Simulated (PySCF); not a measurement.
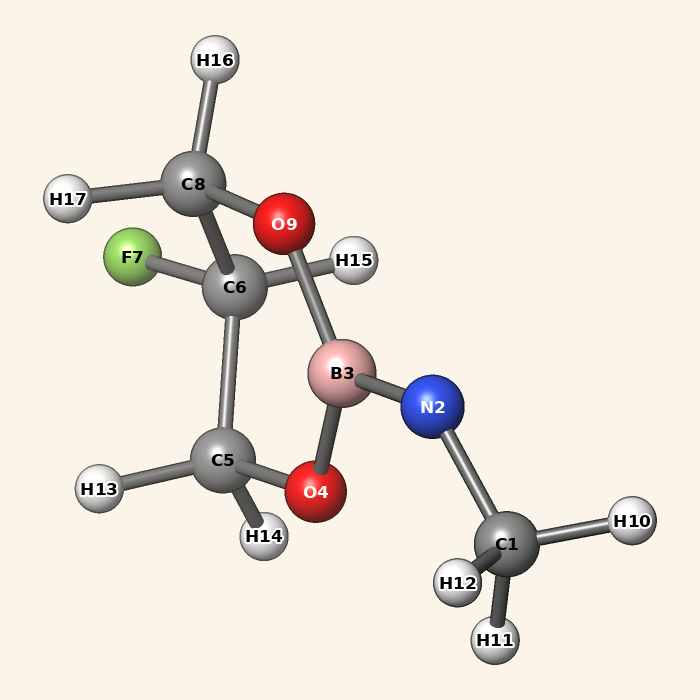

Charge 0, doublet. Computed geometry: GFN2-xTB optimisation. No frequency run is at hand to confirm it as a minimum. Method: UKS B3LYP, pcH-1 on B C F H N O, non-relativistic (PySCF 2.14.0).

Give the isotropic hyperfine couplings (Fermi-contact term alone) of C1, N2, B3, O4, C5, C6, F7, C8, O9, H10, H11, H12, H13, H14, H15, H16, H17.

| atom | isotope | a_iso (MHz) |
| --- | --- | --- |
| C1 | 13C | −33.1 |
| N2 | 14N | 25.7 |
| B3 | 11B | −26.3 |
| O4 | 17O | −3.0 |
| C5 | 13C | −2.9 |
| C6 | 13C | 4.0 |
| F7 | 19F | −0.9 |
| C8 | 13C | −3.2 |
| O9 | 17O | −2.8 |
| H10 | 1H | 144.3 |
| H11 | 1H | −1.7 |
| H12 | 1H | 156.9 |
| H13 | 1H | 11.1 |
| H14 | 1H | 3.5 |
| H15 | 1H | 0.4 |
| H16 | 1H | 4.2 |
| H17 | 1H | 12.8 |

The geometry is semi-empirical. Around B such bond lengths and angles can be off by a tenth of an ångström or more and by several degrees, and values that hang on the shape move with them.

The PySCF run behind this (17 atoms in its input) took 85 s on one thread of Intel Xeon Platinum 8581C, with a peak memory of 1.1 GiB. The host was shared with other jobs.
